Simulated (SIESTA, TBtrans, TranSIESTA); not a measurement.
# Transport through 7 atomic layers of GaAs(001), As-terminated, between Ag(100) leads (relaxed at zero bias, lead layers held)

Which level of theory is enough for the transmission of 7 atomic layers of GaAs(001), As-terminated, between Ag(100) leads (relaxed at zero bias, lead layers held)? The current runs along the third cell vector; the first and last atoms are layers of the leads.

Calculated with SIESTA 5.4.2, TranSIESTA 5.4.2 and TBtrans 5.4.2; PBE, numerical atomic orbitals (DZP), PseudoDojo norm-conserving files converted to PSML; other levels are named step by step, in the first sound run; inputs show where later runs differ.

## Step 1: Starting point

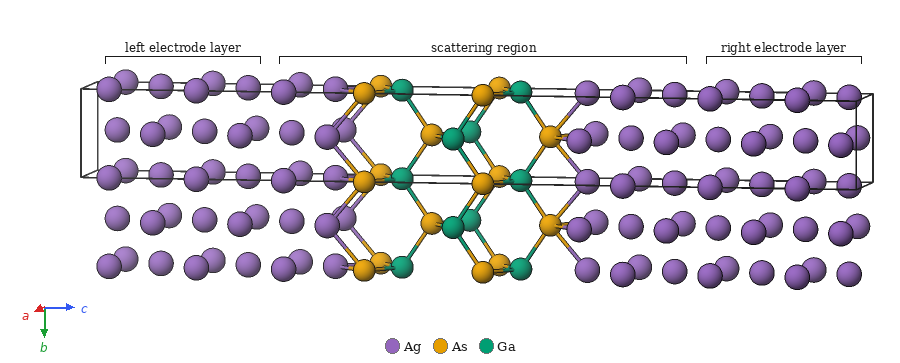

The starting structure, seen from the side, with the c axis across the page (silver purple, arsenic orange, gallium teal). 1×2×1 cells are drawn. Some periodic images of atoms are drawn too.

The cell holds 33 atoms: 26 Ag, 4 As and 3 Ga. Cell: a = 4.150 Å, b = 4.150 Å, c = 36.882 Å, α = 90.0°, β = 90.0°, γ = 90.0°. Regions: left electrode layer, 8 atoms (8 Ag); scattering region, 17 atoms (10 Ag, 4 As and 3 Ga); right electrode layer, 8 atoms (8 Ag). The structure's axis is c.

## Step 2: Relaxing the channel

The cell was put together by a script, and a conductance hangs on how the channel binds, so the channel relaxes first, in a cell of fixed length. The input lists the atoms that are held; the electrode layers are among them, since they must match the electrode run.

File RELAX.fdf:

```
SystemLabel RELAX
NumberOfAtoms 33
NumberOfSpecies 3
%block ChemicalSpeciesLabel
  1 47 Ag
  2 33 As
  3 31 Ga
%endblock ChemicalSpeciesLabel
LatticeConstant 1.0 Ang
%block LatticeVectors
  4.150000 0.000000 0.000000
  0.000000 4.150000 0.000000
  0.000000 0.000000 36.881626
%endblock LatticeVectors
AtomicCoordinatesFormat Ang
%block AtomicCoordinatesAndAtomicSpecies
  0.000000 0.000000 1.037500 1
  2.075000 2.075000 1.037500 1
  2.075000 0.000000 3.112500 1
  0.000000 2.075000 3.112500 1
  0.000000 0.000000 5.187500 1
  2.075000 2.075000 5.187500 1
  2.075000 0.000000 7.262500 1
  0.000000 2.075000 7.262500 1
  0.000000 0.000000 9.337500 1
  2.075000 2.075000 9.337500 1
  2.075000 0.000000 11.412500 1
  0.000000 2.075000 11.412500 1
  0.000000 0.000000 13.171129 2
  2.075000 0.000000 14.581857 3
  2.075000 2.075000 15.992585 2
  0.000000 2.075000 17.403313 3
  0.000000 0.000000 18.814041 2
  2.075000 0.000000 20.224769 3
  2.075000 2.075000 21.635497 2
  2.075000 0.000000 23.394126 1
  0.000000 2.075000 23.394126 1
  0.000000 0.000000 25.469126 1
  2.075000 2.075000 25.469126 1
  2.075000 0.000000 27.544126 1
  0.000000 2.075000 27.544126 1
  0.000000 0.000000 29.619126 1
  2.075000 2.075000 29.619126 1
  2.075000 0.000000 31.694126 1
  0.000000 2.075000 31.694126 1
  0.000000 0.000000 33.769126 1
  2.075000 2.075000 33.769126 1
  2.075000 0.000000 35.844126 1
  0.000000 2.075000 35.844126 1
%endblock AtomicCoordinatesAndAtomicSpecies
XC.Functional GGA
XC.Authors PBE
PAO.BasisSize DZP
PAO.EnergyShift 0.01 Ry
PAO.SplitNorm 0.15
Mesh.Cutoff 250 Ry
ElectronicTemperature 800 K
Spin non-polarized
MaxSCFIterations 70
SCF.MustConverge true
SCF.DM.Tolerance 0.001
SCF.H.Tolerance 0.01 eV
SCF.Mixer.Method Pulay
SCF.Mixer.Weight 0.05
SCF.Mixer.History 10
WriteMullikenPop 1
%block kgrid.MonkhorstPack
  4 0 0 0.0
  0 4 0 0.0
  0 0 1 0.0
%endblock kgrid.MonkhorstPack
Diag.ParallelOverK true
MD.TypeOfRun Broyden
MD.Steps 16
MD.MaxForceTol 0.08 eV/Ang
MD.MaxDispl 0.15 Ang
Geometry.Must.Converge false
WriteForces true
WriteMDXmol true
%block Geometry.Constraints
  atom [1 -- 8]
  atom [26 -- 33]
%endblock Geometry.Constraints
```

Started as:

```sh
$ OMP_NUM_THREADS=1 mpirun -n 4 siesta RELAX.fdf > relax.out
```

Output:

```text
[set-up: chosen lines alone; mixer, timer, moment and ruler lines and repeats of a warning are left out throughout]
                           *  WELCOME TO SIESTA  *
reinit: Reading from file RELAX.fdf
reinit: System Label: RELAX
Semicore shell(s) with  8 electrons included in the valence for Ag
Semicore shell(s) with 10 electrons included in the valence for As
Semicore shell(s) with 10 electrons included in the valence for Ga
%block PAO.Basis                 # Define Basis set
# WARNING: This information might be incomplete!
Ag                    5                    # Species label, number of l-shells
 n=4   0   1                         # n, l, Nzeta
   2.481
   1.000
 n=5   0   2                         # n, l, Nzeta
   6.899      5.057
   1.000      1.000
 n=4   1   1                         # n, l, Nzeta
   2.799
   1.000
 n=5   1   1                         # n, l, Nzeta
   6.899
   1.000
 n=4   2   2                         # n, l, Nzeta
   4.369      2.859
   1.000      1.000
As                    4                    # Species label, number of l-shells
 n=4   0   2                         # n, l, Nzeta
   4.878      3.442
   1.000      1.000
 n=4   1   2                         # n, l, Nzeta
   6.330      4.543
   1.000      1.000
 n=3   2   1                         # n, l, Nzeta
   2.547
   1.000
 n=4   2   1                         # n, l, Nzeta
   6.330
   1.000
Ga                    4                    # Species label, number of l-shells
 n=4   0   2                         # n, l, Nzeta
   5.761      4.135
   1.000      1.000
 n=4   1   2                         # n, l, Nzeta
   7.969      5.866
   1.000      1.000
 n=3   2   1                         # n, l, Nzeta
   3.094
   1.000
 n=4   2   1                         # n, l, Nzeta
   7.969
   1.000
%endblock PAO.Basis
siesta: System type = bulk
initatomlists: Number of atoms, orbitals, and projectors:     33   620   594
redata: Spin configuration                          = none
redata: Mesh Cutoff                                 =   250.0000 Ry
redata: Max. number of SCF Iter                     =       70
Total number of electrons:   593.000000
siesta: k-grid: Number of k-points = 11
  [ 1 -- 8 ]
  [ 26 -- 33 ]
                        Begin Broyden opt. move =      0
Attempting to read DM from file... Failed...
InitMesh: MESH = 40 x 40 x 360 = 576000
InitMesh: Mesh cutoff (required, used) =   250.000   256.759 Ry
[...]
iscf     Eharris(eV)        E_KS(eV)     FreeEng(eV)     dDmax    Ef(eV) dHmax(eV)
   scf:    1  -125370.522042  -126750.285082  -126750.466216  1.278816 -0.858835158.369662
   scf:    2   -95363.690168  -117971.327491  -117971.723593  2.386543 -0.453149597.600326
   scf:    3  -126291.979798  -127306.963338  -127307.137705  2.595560 -1.373978 54.768795
   scf:    4  -127388.133355  -127362.547999  -127362.699779  0.124663 -1.541619 13.415706
   scf:    5  -127418.078071  -127392.146130  -127392.279269  0.208157 -1.820771  7.302137
   scf:    6  -127440.458162  -127424.421114  -127424.546256  0.441873 -2.346290  6.156352
   scf:    7  -127425.474101  -127425.084025  -127425.208780  0.027108 -2.374988  3.912353
   scf:    8  -127423.819595  -127425.155360  -127425.283197  0.067417 -2.467666  5.090960
   scf:    9  -127425.859689  -127425.550199  -127425.680647  0.017872 -2.470415  3.478225
   scf:   10  -127425.384458  -127425.763721  -127425.898838  0.022938 -2.485641  2.473132
   scf:   11  -127425.418889  -127425.615457  -127425.751602  0.016611 -2.507852  3.781737
   scf:   12  -127425.593280  -127425.822431  -127425.953489  0.007892 -2.510054  1.260851
[... 66 or more further cycles, with the geometry moves between them ...]
   scf:    4  -127426.068654  -127425.373366  -127425.508026  0.004477 -2.541967  5.556557
   scf:    5  -127425.668553  -127425.527166  -127425.661039  0.001174 -2.541851  4.806738
   scf:    6  -127425.801778  -127425.671380  -127425.804443  0.001139 -2.541674  3.990449
   scf:    7  -127425.995432  -127425.852076  -127425.983931  0.001840 -2.540749  2.602669
   scf:    8  -127426.029266  -127425.964402  -127426.095041  0.001956 -2.539632  1.030823
mix: Pulay -- inversion failed, > SVD [rank/size] 2 / 7
   scf:    9  -127425.978053  -127425.971591  -127426.102079  0.000265 -2.539440  0.836866
   scf:   10  -127425.980355  -127425.976196  -127426.106566  0.000227 -2.539246  0.684499
   scf:   11  -127425.981941  -127425.979213  -127426.109489  0.000203 -2.539065  0.562184
   scf:   12  -127425.984538  -127425.982113  -127426.112279  0.000227 -2.538940  0.417283
   scf:   13  -127425.986139  -127425.985760  -127426.115563  0.001027 -2.537644  0.009907
   scf:   14  -127425.985770  -127425.985766  -127426.115560  0.000100 -2.537587  0.019140
   scf:   15  -127425.985746  -127425.985760  -127426.115568  0.000033 -2.537561  0.001947
SCF Convergence by DM+H criterion
max |DM_out - DM_in|         :     0.0000325525
max |H_out - H_in|      (eV) :     0.0019468356
SCF cycle converged after 15 iterations
[...]
siesta: E_KS(eV) =          -127425.9858
[...]
Max    0.034281    constrained
[...]
outcoor: Relaxed atomic coordinates (Ang):
[...]
siesta: Final energy (eV):
siesta:  Band Struct. =  -18175.203117
siesta:       Kinetic =   50904.914716
siesta:       Hartree =   92409.265686
siesta:         Edftu =       0.000000
siesta:       Eso     =       0.000000
siesta:    Ext. field =       0.000000
siesta:         Exch. =  -19557.065803
siesta:         Corr. =   -1117.872692
siesta:     Bulk bias =       0.000000
siesta:   Exch.-corr. =  -20674.938496
siesta:  Ion-electron = -237342.023998
siesta:       Ion-ion =  -12723.203668
siesta:       Ekinion =       0.000000
siesta: D3 dispersion =       0.000000
siesta:         Total = -127425.985760
siesta:         Fermi =      -2.537561
[...]
WARNING: BASIS_ENTHALPY and BASIS_HARRIS_ENTHALPY files are deprecated. They will be removed in future releases.
[...]
Job completed
Job completed
```

It took 5.5 min on 4 MPI ranks of Arm Neoverse V2, shared host; peak memory 1.3 GiB.

Step by step:

```
step  energy less that of the first step (eV)
   1                                   0.0000
   2                                  -0.0202
   3                                  -0.1030
   4                                  -0.1085
   5                                  -0.1209
   6                                  -0.1214
```

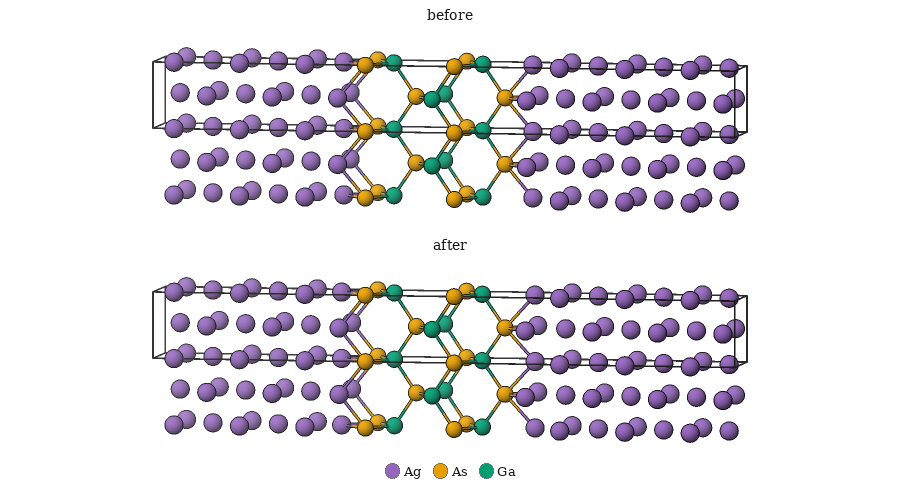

The structure before and after the relaxation, drawn at the same scale.

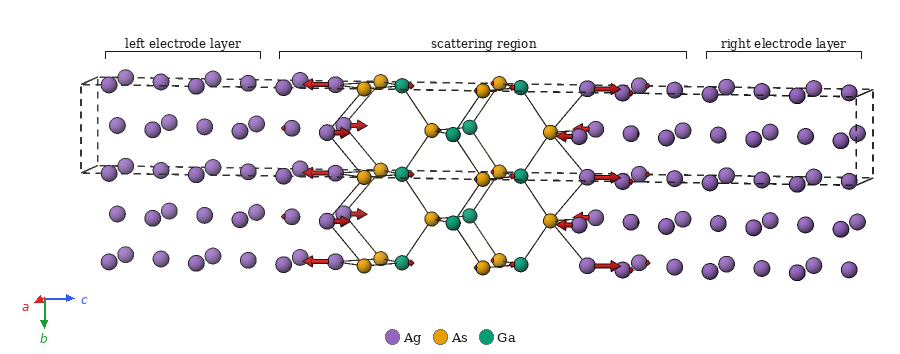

Displacements in the relaxation, exaggerated; the longest in the cell stands for 0.14 Å. 1×2×1 cells are drawn. Some periodic images of atoms are drawn too.

The atoms that moved most (Å):

```
atom     dx     dy      dz  length
Ag20  0.000  0.000   0.143   0.143
Ag11  0.000  0.000  -0.139   0.139
Ag12  0.000  0.000   0.091   0.091
Ag21  0.000  0.000  -0.088   0.088
Ga14  0.000  0.000   0.033   0.033
Ga18  0.000  0.000  -0.032   0.032
Ag22  0.000  0.000   0.023   0.023
Ag10  0.000  0.000  -0.022   0.022
```

The relaxed structure:

```xyz
33
Lattice="4.1500 0.0000 0.0000 0.0000 4.1500 0.0000 0.0000 0.0000 36.8816" Properties=species:S:1:pos:R:3 pbc="T T T"
Ag    0.0000    0.0000    1.0375
Ag    2.0750    2.0750    1.0375
Ag    2.0750    0.0000    3.1125
Ag    0.0000    2.0750    3.1125
Ag    0.0000    0.0000    5.1875
Ag    2.0750    2.0750    5.1875
Ag    2.0750    0.0000    7.2625
Ag    0.0000    2.0750    7.2625
Ag    0.0000    0.0000    9.3320
Ag    2.0750    2.0750    9.3152
Ag    2.0750    0.0000   11.2732
Ag    0.0000    2.0750   11.5034
As    0.0000    0.0000   13.1729
Ga    2.0750    0.0000   14.6146
As    2.0750    2.0750   16.0092
Ga    0.0000    2.0750   17.4033
As    0.0000    0.0000   18.7979
Ga    2.0750    0.0000   20.1930
As    2.0750    2.0750   21.6341
Ag    2.0750    0.0000   23.5369
Ag    0.0000    2.0750   23.3061
Ag    0.0000    0.0000   25.4924
Ag    2.0750    2.0750   25.4790
Ag    2.0750    0.0000   27.5514
Ag    0.0000    2.0750   27.5508
Ag    0.0000    0.0000   29.6191
Ag    2.0750    2.0750   29.6191
Ag    2.0750    0.0000   31.6941
Ag    0.0000    2.0750   31.6941
Ag    0.0000    0.0000   33.7691
Ag    2.0750    2.0750   33.7691
Ag    2.0750    0.0000   35.8441
Ag    0.0000    2.0750   35.8441
```

This step gave:

- free energy: -127426.1156 eV
- Fermi energy: -2.538 eV
- orbitals: 620
- largest force component on a free atom: 0.03428 eV/Å
- geometry steps: 7

The path lists 6 of the run's 7 geometries; the energy of the last one is missing from the table. From the first geometry to the last the energy changes by -0.126 eV.

## Step 3: The electrode

This step: PBE, numerical atomic orbitals (DZP), PseudoDojo norm-conserving files converted to PSML; periodic bulk run (SIESTA 5.4.2).

System of this step: principal layer of the lead. It takes space group Fm-3m (No. 225, cubic). Conventional cell: a = 4.150 Å, b = 4.150 Å, c = 4.150 Å, α = 90.00°, β = 90.00°, γ = 90.00°. Nearest to Ag lie 12 Ag at 2.93 Å.

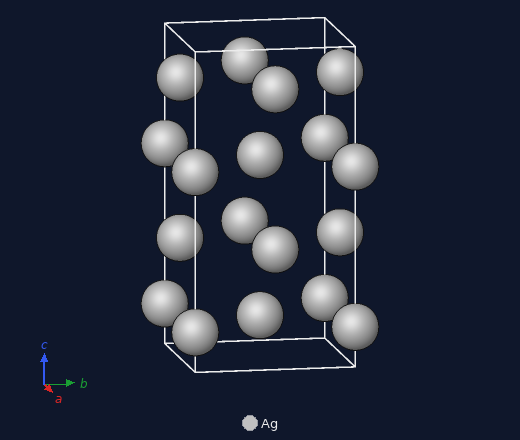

The cell of this step (silver light grey). Some periodic images of atoms are drawn too.

The half-infinite leads enter through self-energies, which come from the Hamiltonian of one bulk principal layer. This run also gives the lead's Fermi level, to which the junction is matched.

File ELEC.fdf:

```
SystemLabel ELEC
NumberOfAtoms 8
NumberOfSpecies 3
%block ChemicalSpeciesLabel
  1 47 Ag
  2 33 As
  3 31 Ga
%endblock ChemicalSpeciesLabel
LatticeConstant 1.0 Ang
%block LatticeVectors
  4.150000 0.000000 0.000000
  0.000000 4.150000 0.000000
  0.000000 0.000000 8.300000
%endblock LatticeVectors
AtomicCoordinatesFormat Ang
%block AtomicCoordinatesAndAtomicSpecies
  0.000000 0.000000 1.037500 1
  2.075000 2.075000 1.037500 1
  2.075000 0.000000 3.112500 1
  0.000000 2.075000 3.112500 1
  0.000000 0.000000 5.187500 1
  2.075000 2.075000 5.187500 1
  2.075000 0.000000 7.262500 1
  0.000000 2.075000 7.262500 1
%endblock AtomicCoordinatesAndAtomicSpecies
XC.Functional GGA
XC.Authors PBE
PAO.BasisSize DZP
PAO.EnergyShift 0.01 Ry
PAO.SplitNorm 0.15
Mesh.Cutoff 300 Ry
ElectronicTemperature 300 K
Spin non-polarized
MaxSCFIterations 200
SCF.MustConverge true
SCF.DM.Tolerance 0.0001
SCF.H.Tolerance 0.001 eV
SCF.Mixer.Method Pulay
SCF.Mixer.Weight 0.05
SCF.Mixer.History 10
WriteMullikenPop 1
%block kgrid.MonkhorstPack
  6 0 0 0.0
  0 6 0 0.0
  0 0 12 0.0
%endblock kgrid.MonkhorstPack
Diag.ParallelOverK true
TS.HS.Save true
TS.DE.Save true
```

Started as:

```sh
$ OMP_NUM_THREADS=1 mpirun -n 4 siesta ELEC.fdf > dzp.lead.out
```

Output:

```text
[set-up: chosen lines alone; mixer, timer, moment and ruler lines and repeats of a warning are left out throughout]
                           *  WELCOME TO SIESTA  *
reinit: Reading from file ELEC.fdf
reinit: System Label: ELEC
Semicore shell(s) with  8 electrons included in the valence for Ag
Semicore shell(s) with 10 electrons included in the valence for As
Semicore shell(s) with 10 electrons included in the valence for Ga
%block PAO.Basis                 # Define Basis set
# WARNING: This information might be incomplete!
Ag                    5                    # Species label, number of l-shells
 n=4   0   1                         # n, l, Nzeta
   2.481
   1.000
 n=5   0   2                         # n, l, Nzeta
   6.899      5.057
   1.000      1.000
 n=4   1   1                         # n, l, Nzeta
   2.799
   1.000
 n=5   1   1                         # n, l, Nzeta
   6.899
   1.000
 n=4   2   2                         # n, l, Nzeta
   4.369      2.859
   1.000      1.000
As                    4                    # Species label, number of l-shells
 n=4   0   2                         # n, l, Nzeta
   4.878      3.442
   1.000      1.000
 n=4   1   2                         # n, l, Nzeta
   6.330      4.543
   1.000      1.000
 n=3   2   1                         # n, l, Nzeta
   2.547
   1.000
 n=4   2   1                         # n, l, Nzeta
   6.330
   1.000
Ga                    4                    # Species label, number of l-shells
 n=4   0   2                         # n, l, Nzeta
   5.761      4.135
   1.000      1.000
 n=4   1   2                         # n, l, Nzeta
   7.969      5.866
   1.000      1.000
 n=3   2   1                         # n, l, Nzeta
   3.094
   1.000
 n=4   2   1                         # n, l, Nzeta
   7.969
   1.000
%endblock PAO.Basis
siesta: System type = bulk
initatomlists: Number of atoms, orbitals, and projectors:      8   152   144
redata: Spin configuration                          = none
redata: Mesh Cutoff                                 =   300.0000 Ry
redata: Max. number of SCF Iter                     =      200
Total number of electrons:   152.000000
siesta: k-grid: Number of k-points = 240
Attempting to read DM from file... Failed...
InitMesh: MESH = 48 x 48 x 90 = 207360
InitMesh: Mesh cutoff (required, used) =   300.000   324.961 Ry
[...]
iscf     Eharris(eV)        E_KS(eV)     FreeEng(eV)     dDmax    Ef(eV) dHmax(eV)
   scf:    1   -33626.765966   -33702.367965   -33702.377704  1.337438 -0.231572 13.179161
   scf:    2   -33720.193649   -33711.501987   -33711.512047  0.179377 -0.526206 11.363731
   scf:    3   -33748.043763   -33737.054961   -33737.061455  0.850529 -1.933627  0.555335
   scf:    4   -33736.408120   -33736.864621   -33736.870431  0.087527 -2.103785  1.002022
   scf:    5   -33737.217442   -33737.090571   -33737.097038  0.108393 -2.141066  0.178286
   scf:    6   -33737.091818   -33737.094392   -33737.100808  0.011917 -2.100508  0.074583
   scf:    7   -33737.095800   -33737.095522   -33737.101974  0.007305 -2.106330  0.007786
mix: Pulay -- inversion failed, > SVD [rank/size] 3 / 6
   scf:    8   -33737.095524   -33737.095523   -33737.101975  0.000057 -2.106058  0.007202
   scf:    9   -33737.095532   -33737.095528   -33737.101979  0.000145 -2.106015  0.005878
   scf:   10   -33737.095534   -33737.095531   -33737.101982  0.000119 -2.105980  0.004802
   scf:   11   -33737.095535   -33737.095533   -33737.101983  0.000097 -2.105953  0.003923
   scf:   12   -33737.095536   -33737.095535   -33737.101985  0.000100 -2.105977  0.003268
   scf:   13   -33737.095541   -33737.095539   -33737.101987  0.000335 -2.105829  0.000022
   scf:   14   -33737.095539   -33737.095539   -33737.101987  0.000000 -2.105829  0.000021
SCF Convergence by DM+H criterion
max |DM_out - DM_in|         :     0.0000002941
max |H_out - H_in|      (eV) :     0.0000211428
SCF cycle converged after 14 iterations
[...]
siesta: E_KS(eV) =           -33737.0955
[...]
Max    0.000479    constrained
[...]
siesta: Final energy (eV):
siesta:  Band Struct. =   -4818.943454
siesta:       Kinetic =   11528.622797
siesta:       Hartree =    7948.866836
siesta:         Edftu =       0.000000
siesta:       Eso     =       0.000000
siesta:    Ext. field =       0.000000
siesta:         Exch. =   -4763.548441
siesta:         Corr. =    -275.729129
siesta:     Bulk bias =       0.000000
siesta:   Exch.-corr. =   -5039.277570
siesta:  Ion-electron =  -28027.602796
siesta:       Ion-ion =  -20147.704805
siesta:       Ekinion =       0.000000
siesta: D3 dispersion =       0.000000
siesta:         Total =  -33737.095539
siesta:         Fermi =      -2.105829
[...]
WARNING: BASIS_ENTHALPY and BASIS_HARRIS_ENTHALPY files are deprecated. They will be removed in future releases.
[...]
Mulliken Atomic Populations:
Atom #   charge [q] valence [e]  Species
     1    -0.000000   19.000000  Ag
     2     0.000000   19.000000  Ag
     3    -0.000000   19.000000  Ag
     4     0.000000   19.000000  Ag
     5    -0.000000   19.000000  Ag
     6     0.000000   19.000000  Ag
     7    -0.000000   19.000000  Ag
     8     0.000000   19.000000  Ag
--------------------
 Total    -0.000000
[...]
Job completed
Job completed
```

Run time: 21 s. Hardware: 4 MPI ranks; peak memory 0.83 GiB.

This step gave:

| Item | Value |
| --- | --- |
| free energy | -33737.1020 eV |
| Fermi energy | -2.106 eV |
| orbitals | 152 |
| largest coupling past the next principal layer | 0 eV |

SIESTA lists orbital radii in bohr. The longest on the lead's atoms, 6.90 bohr, is 3.65 Å, so two such orbitals overlap up to 7.30 Å; the nearest atoms of layers two apart are 10.58 Å apart. The projectors of the pseudopotentials let the Hamiltonian reach a little farther than the overlap.

The open system couples each principal layer to its neighbours alone. The stored Hamiltonian has no element past the next layer.

(Part 1 of 4 ends here.)

[Logs are printed without paths, hosts, clocks, repeated set-up lines and the standing remarks that a program may print on its own settings, such as how far it seeks lower states.]

[Hosts, paths, dates, database ids (printed as entryN), source tags and the programs' standing remarks are cut or masked in the printed files.]

[The hand estimate by Mott's formula is printed only where it lies within 25 % of the full integral.]
